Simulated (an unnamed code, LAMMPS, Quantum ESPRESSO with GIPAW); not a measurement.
# Reading the 27Al spectrum of a model aluminate glass

The model is an aluminate glass of 28 atoms, Al8Ba4O16, relaxed by DFT. Its 27Al parameters were calculated by GIPAW (PBE, shifts against aqueous Al3+), field gradients by PAW.

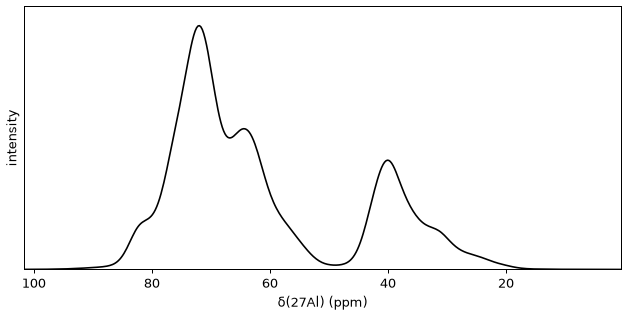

Simulated spectrum: 27Al fast MAS, 20 T (222.1 MHz), central transition to second order, lines broadened by 4 ppm; rigid lattice, with dipolar and J couplings and satellite transitions left out. Well-separated maxima, weaker and overlapping ones left out (ppm: height): 71.9: 1.00, 40.1: 0.45.

```
line  δ_iso (ppm)  span on the shift scale (ppm)  |C_Q| (MHz)   η_Q
   1         86.8                           57.3         9.52  0.02
   2         79.8                           45.8         9.26  0.62
   3         78.1                           32.9         5.29  0.31
   4         74.0                           20.2         3.70  0.96
   5         72.6                           55.9         7.37  0.96
   6         72.0                           53.2         7.67  0.65
   7         44.6                           61.6         8.85  0.65
   8         43.7                           81.0         4.99  0.75
```

Q: Sort the Al atoms by their surroundings.

In the model: Al[4]: lines 1, 2, 3, 4, 5, 6; Al[5]: lines 7, 8. The classes stand apart in shift or in quadrupolar coupling.

```
atom  surroundings                                             further  mean bond (Å)  bridge angle (°)  δ_iso (ppm)
 Al2         Al[4]  next 5 Al (an anion bridges three) (a shared edge)          1.761               136         86.8
 Al7         Al[4]  next 5 Al (an anion bridges three) (a shared edge)          1.768               111         79.8
 Al5         Al[4]                  next 4 Al (an anion bridges three)          1.790               150         78.1
 Al3         Al[4]                  next 5 Al (an anion bridges three)          1.793               141         74.0
 Al8         Al[4]                  next 5 Al (an anion bridges three)          1.789               140         72.6
 Al4         Al[4]                  next 6 Al (an anion bridges three)          1.829                 -         72.0
 Al6         Al[5]  next 4 Al (an anion bridges three) (a shared edge)          1.910                92         44.6
 Al1         Al[5]  next 6 Al (an anion bridges three) (a shared edge)          1.887               113         43.7
```

Higher coordination shields Al: the mean shift drops by 33 ppm for each further neighbour. Over the 6 sites of class Al[4], δ_iso falls with the mean bond length, by 1.9 ppm for each 0.01 Å (correlation -0.82; few points, so a rough guide). A cell this small, quenched at 20 K/ps, samples local units but gives no reliable shares of them. Strain and the lack of motion tend to raise the couplings of tetrahedral and modifier sites above measured ones. Non-bridging oxygen on aluminium is rare in real glasses unless modifiers are in large excess, and a fast quench makes more of it. In tests on four oxide crystals this set-up gave field gradients 4 to 9 % above those of a second PAW code at oxygen, and 6 % below at Al in corundum. Spin-orbit coupling is missing, which matters for the heavy atoms and their light neighbours. The k mesh (2×2×2, shifted) is coarse and was not converged for this cell. The reference line of 27Al has a scatter of 4.0 ppm.

Measured cost of this study's runs, whether or not they are used above (PBE, BaAl2O4, 28 atoms, k-mesh 2×2×2), on shared hosts:

| program | run | cutoff | hardware | wall time |
| --- | --- | --- | --- | --- |
| unnamed code | SCF and fields at the nuclei | 420 eV | 8 threads of Arm Neoverse V1 | 6.2 s |

Each time is that of one step. Some steps read the files of earlier runs, which need not all be listed here.

[Logs are printed without paths, hosts, clocks, repeated set-up lines and the standing remarks that a program may print on its own settings, such as how far it seeks lower states.]

[Hosts, paths, dates, database ids (printed as entryN), source tags and the programs' standing remarks are cut or masked in the printed files.]

[Where a shifted k mesh is named, it is that of the shielding runs; field gradients and relaxations by the unnamed code can have run on the unshifted mesh.]

[This study's Quantum ESPRESSO runs used a patched development version (8.0dev).]
